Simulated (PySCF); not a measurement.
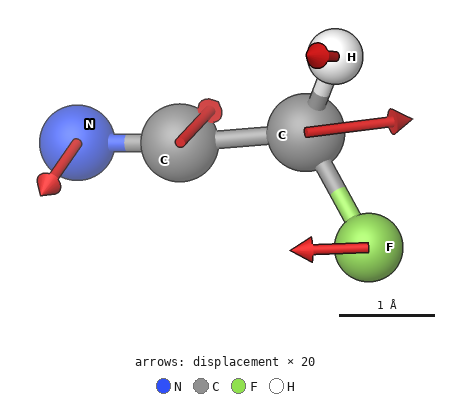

A relaxation of C2HFN (charge −1). The starting structure is drawn; red arrows show the displacements, 20 times their true length. The two geometries are superimposed by the best rigid fit.

Style: ball-and-stick. Shown at a tilt.

The start comes from GFN2-xTB.

The calculation used PBE0-D3(BJ)/def2-SVP geometry optimisation, gas phase in PySCF 2.14.0, density-fitted response routines. 

What did the optimiser do to the structure, and how much energy did it gain?

The largest move after the best rigid fit is that of a C atom, 0.062 Å. Largest moves by element: C 0.062 Å, N 0.051 Å, F 0.042 Å, H 0.030 Å. Among the contacts that change: C–C 1.362 → 1.401 Å, C–F 1.445 → 1.420 Å, C–H 1.094 → 1.103 Å, C–N 1.174 → 1.183 Å. Among the angles between lasting bonds that change: N–C–C 168.0° → 173.7°, C–C–H 117.6° → 113.7°, C–C–F 116.2° → 113.5°. After 5 geometry steps the energy has fallen by 1.78 kcal/mol. The largest force component goes from 2.1 to 0.013 eV/Å. The run took about 6 core-seconds on a shared host.

Limits of the set-up: the basis has no diffuse functions, which an anion needs.
